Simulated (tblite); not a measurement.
Single-point calculation, with input and output: LaCuS2

System: LaCuS2 (R-3m, 4 atoms in the cell).
Method: with the settings of its input (tblite 0.8.0).

The structure was built on a prototype by a generator; it need not be a known phase. Some settings of this run were made unusual or wrong on purpose. The geometry comes from this level: r2SCAN.

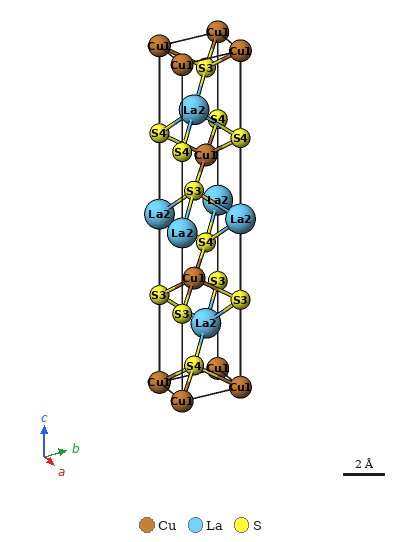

**Figure 1.** The input geometry (ball-and-stick view of the cell 3 times as large as that of the calculation, set on its symmetry axes, seen slightly off an axis; atoms are numbered from 1 in the order of the input). An atom can appear more than once, as a periodic image. Near neighbours in the periodic cell (some may lie outside the picture): Cu has 6 S at 2.70 Å; La has 6 S at 2.87 Å; S has 3 Cu at 2.70 Å and 3 La at 2.87 Å.

## The input
```python
import json
from ase import Atoms
from ase.build import make_supercell
from ase.units import Bohr, GPa, Hartree
from tblite.interface import Calculator

atoms = Atoms(['Cu', 'La', 'S', 'S'],
              cell=[[2.0659896, 1.19279965, 5.70306464], [-2.0659896, 1.19279965, 5.70306464], [0.0, -2.38559931, 5.70306464]],
              scaled_positions=[[1.0, 0.0, 0.0], [0.5, 0.5, 0.5], [0.25965951, 0.25965951, 0.25965951], [0.74034049, 0.74034049, 0.74034049]],
              pbc=True)
cluster = make_supercell(atoms, [[1, -1, 0], [0, 1, -1], [1, 1, 1]])
calc = Calculator('GFN2-xTB', cluster.numbers, cluster.positions / Bohr, lattice=cluster.cell[:] / Bohr, periodic=cluster.pbc)
calc.set('temperature', 0.02 / Hartree)
calc.set('max-iter', 150)
res = calc.singlepoint()
levels = res.get('orbital-energies') * Hartree
nv = round(res.get('orbital-occupations').sum() / 2)
cells = len(cluster) // len(atoms)
out = {'energy_per_cell': res.get('energy') * Hartree / cells, 'homo': levels[nv - 1], 'lumo': levels[nv],
       'stress': (-res.get('virial') * Hartree / cluster.get_volume() / GPa).tolist(), 'charges': res.get('charges')[:len(atoms)].tolist(), 'electrons': 2 * nv / cells}
json.dump(out, open('results.json', 'w'))
for key, value in out.items():
    print(key, value)
```

Launch command:
```bash
python run.py
```

## Log
```
------------------------------------------------------------
  cycle        total energy    energy error   density error
------------------------------------------------------------
      1     -34.81462654112  -3.4867159E+01   1.1486734E+00
      2     -35.40577288903  -5.9114635E-01   1.2451109E+00
      3     -35.29551200579   1.1026088E-01   1.3637687E+00
      4     -35.25838336156   3.7128644E-02   1.0028118E+00
      5      4.857987172457   4.0116371E+01   1.0803216E+00
      6      56.72025965873   5.1862272E+01   1.0975242E+00
      7     -1.591746339729  -5.8312006E+01   9.0324713E-01
      8      66.85905028376   6.8450797E+01   1.1389339E+00
      9      152.1845991897   8.5325549E+01   1.4787399E+00
     10     -30.74144432441  -1.8292604E+02   4.9429771E-01
     11     -33.65977376185  -2.9183294E+00   4.1145398E-01
     12     -35.07891071085  -1.4191369E+00   3.6716369E-01
     13     -35.25027883822  -1.7136813E-01   3.5245501E-01
     14     -34.52367735487   7.2660148E-01   3.3284238E-01
     15     -35.01656724057  -4.9288989E-01   3.2250232E-01
     16     -34.28189446664   7.3467277E-01   3.1585523E-01
     17     -34.30378448477  -2.1890018E-02   2.9498488E-01
     18     -34.30900942487  -5.2249401E-03   2.9350944E-01
     19     -34.40849402429  -9.9484599E-02   2.8057372E-01
     20     -34.30115991783   1.0733411E-01   2.9817235E-01
     21     -35.26873517521  -9.6757526E-01   2.1501480E-01
     22     -35.34946270194  -8.0727527E-02   2.1308794E-01
     23     -35.38888558526  -3.9422883E-02   1.8980537E-01
     24     -35.54815183375  -1.5926625E-01   1.6810149E-01
     25     -35.58805085971  -3.9899026E-02   1.5340836E-01
     26     -35.65022960879  -6.2178749E-02   1.2971158E-01
     27     -35.65345797395  -3.2283652E-03   1.2933133E-01
     28     -35.64815093428   5.3070397E-03   1.2585088E-01
     29     -35.60034070722   4.7810227E-02   1.1336364E-01
     30     -34.96790287858   6.3243783E-01   1.9183113E-01
     31     -33.25193871125   1.7159642E+00   3.5656595E-01
     32     -33.46162220164  -2.0968349E-01   3.4114390E-01
     33     -33.18061459857   2.8100760E-01   3.6234608E-01
     34     -34.56443829708  -1.3838237E+00   2.3951850E-01
     35     -34.04759360305   5.1684469E-01   2.8796279E-01
     36     -35.48901370405  -1.4414201E+00   1.2067398E-01
     37     -35.48510464382   3.9090602E-03   1.2121952E-01
     38     -35.54855897872  -6.3454335E-02   1.1413743E-01
     39     -35.59373330594  -4.5174327E-02   1.0862473E-01
     40     -35.59844982556  -4.7165196E-03   1.1156042E-01
     41     -35.64388193303  -4.5432107E-02   1.1225735E-01
     42     -35.61951133084   2.4370602E-02   1.1972817E-01
     43     -35.63391487823  -1.4403547E-02   1.1613074E-01
     44     -35.62912042791   4.7944503E-03   1.1677822E-01
     45     -35.61304956993   1.6070858E-02   1.0200424E-01
     46     -35.61308939029  -3.9820361E-05   1.0196457E-01
     47     -35.61402942807  -9.4003778E-04   9.6944181E-02
     48     -35.45296554332   1.6106388E-01   1.3657421E-01
     49     -34.62741929926   8.2554624E-01   2.6261782E-01
     50     -33.74176545002   8.8565385E-01   3.3191763E-01
     51     -33.76555087578  -2.3785426E-02   3.3786321E-01
     52     -31.41091852460   2.3546324E+00   5.6356194E-01
     53     -33.76616867157  -2.3552501E+00   3.4155560E-01
     54     -31.53089153438   2.2352771E+00   5.0103853E-01
     55     -31.80043451271  -2.6954298E-01   5.1334478E-01
     56     -33.81492417252  -2.0144897E+00   3.3772261E-01
     57     -33.76130627384   5.3617899E-02   3.2998384E-01
     58     -33.81942351965  -5.8117246E-02   3.2692677E-01
     59     -35.23923331269  -1.4198098E+00   1.9957376E-01
     60     -35.75928997217  -5.2005666E-01   5.8949749E-02
     61     -35.77259479490  -1.3304823E-02   6.5362439E-02
     62     -35.78888533028  -1.6290535E-02   6.2122197E-02
     63     -35.80148747137  -1.2602141E-02   6.9303030E-02
     64     -35.78274321875   1.8744253E-02   7.4306549E-02
     65     -35.77165040219   1.1092817E-02   7.7295791E-02
     66     -35.76472770879   6.9226934E-03   7.6484959E-02
     67     -35.75408656873   1.0641140E-02   7.2735561E-02
     68     -35.77057205314  -1.6485484E-02   6.7155444E-02
     69     -35.76515774558   5.4143076E-03   6.6281260E-02
     70     -35.76497889561   1.7884997E-04   6.1836520E-02
     71     -35.76837785453  -3.3989589E-03   5.7956781E-02
     72     -35.76798853552   3.8931902E-04   5.5374851E-02
     73     -35.79947876563  -3.1490230E-02   4.3133769E-02
     74     -35.81097010442  -1.1491339E-02   4.1726637E-02
     75     -35.81119136842  -2.2126400E-04   4.1752178E-02
     76     -35.82694090074  -1.5749532E-02   4.0700239E-02
     77     -35.82864409271  -1.7031920E-03   4.3411481E-02
     78     -35.83010384310  -1.4597504E-03   4.6443783E-02
     79     -35.83375035037  -3.6465073E-03   4.3103931E-02
     80     -35.83214175744   1.6085929E-03   4.3298810E-02
     81     -35.83374900765  -1.6072502E-03   4.0285109E-02
     82     -35.83461847223  -8.6946458E-04   3.6757170E-02
     83     -35.83723703785  -2.6185656E-03   3.1151102E-02
     84     -35.83891839162  -1.6813538E-03   2.6358239E-02
     85     -35.84084727403  -1.9288824E-03   2.2060212E-02
     86     -35.84214021619  -1.2929422E-03   2.0041721E-02
     87     -35.84334817547  -1.2079593E-03   1.8804230E-02
     88     -35.84460151814  -1.2533427E-03   1.8340175E-02
     89     -35.84531490508  -7.1338694E-04   1.8461232E-02
     90     -35.84563807442  -3.2316935E-04   1.8411249E-02
     91     -35.84578662345  -1.4854903E-04   1.8178904E-02
     92     -35.84583369643  -4.7072974E-05   1.8011650E-02
     93     -35.84589974007  -6.6043644E-05   1.7732761E-02
     94     -35.84604800309  -1.4826302E-04   1.7081411E-02
     95     -35.84626011824  -2.1211515E-04   1.6209178E-02
     96     -35.84651418502  -2.5406678E-04   1.5267146E-02
     97     -35.84679820444  -2.8401942E-04   1.4329008E-02
     98     -35.84708727952  -2.8907509E-04   1.3482991E-02
     99     -35.84736739366  -2.8011414E-04   1.2744297E-02
    100     -35.84765529177  -2.8789811E-04   1.2029422E-02
    101     -35.84797730198  -3.2201020E-04   1.1216462E-02
    102     -35.84830887094  -3.3156896E-04   1.0287681E-02
    103     -35.84859156802  -2.8269708E-04   9.3571229E-03
    104     -35.84883054163  -2.3897361E-04   8.4263363E-03
    105     -35.84906915352  -2.3861189E-04   7.3610649E-03
    106     -35.84931078525  -2.4163173E-04   6.1367774E-03
    107     -35.84951952437  -2.0873912E-04   4.8904005E-03
    108     -35.84967216042  -1.5263605E-04   3.7456364E-03
    109     -35.84977001737  -9.7856948E-05   2.7466196E-03
    110     -35.84982468407  -5.4666707E-05   1.9078466E-03
    111     -35.84984988552  -2.5201450E-05   1.2530376E-03
    112     -35.84985892471  -9.0391893E-06   7.9730475E-04
    113     -35.84986151914  -2.5944319E-06   5.0819614E-04
    114     -35.84986231466  -7.9551057E-07   2.9962207E-04
    115     -35.84986128768   1.0269789E-06   2.3291628E-04
    116     -35.84985979687   1.4908029E-06   2.6798777E-04
    117     -35.84986108859  -1.2917141E-06   2.0939087E-04
    118     -35.84986245489  -1.3663047E-06   9.2753966E-05
    119     -35.84986258281  -1.2791731E-07   7.2571789E-05
    120     -35.84986268012  -9.7308465E-08   4.0196186E-05
    121     -35.84986271582  -3.5697930E-08   6.0842585E-06
------------------------------------------------------------

 total:                                   1.288 sec
energy_per_cell -325.17481776021253
homo -8.290857354279277
lumo -7.5259788062201265
stress [[-49.641618589619085, -0.0006207032337834539, -2.76342672702133e-06], [-0.0006207032337838437, -49.642335546959245, 5.6772305839189724e-06], [-2.763426725966159e-06, 5.677230584210896e-06, 30.754637479734985]]
charges [0.0843823737226421, 0.8542220643131254, -0.46929661618908647, -0.469288636183617]
electrons 26.0
```

## Outcome

```tsv
quantity	value
outcome	converged
space group (tolerance 0.01 Å)	R-3m (166)
electrons treated	26
total energy	−325.1748 eV
band gap	0.76 eV
pressure	−22.84 GPa
hardware	1 thread of Arm Neoverse V2, 24 GiB of memory available, shared host
wall time	1.8 s
peak memory	0.092 GiB
```

## Diagnosis

Some settings of this run were drawn to be unusual or wrong. It converged; results that depend on the unusual settings are not reference values.
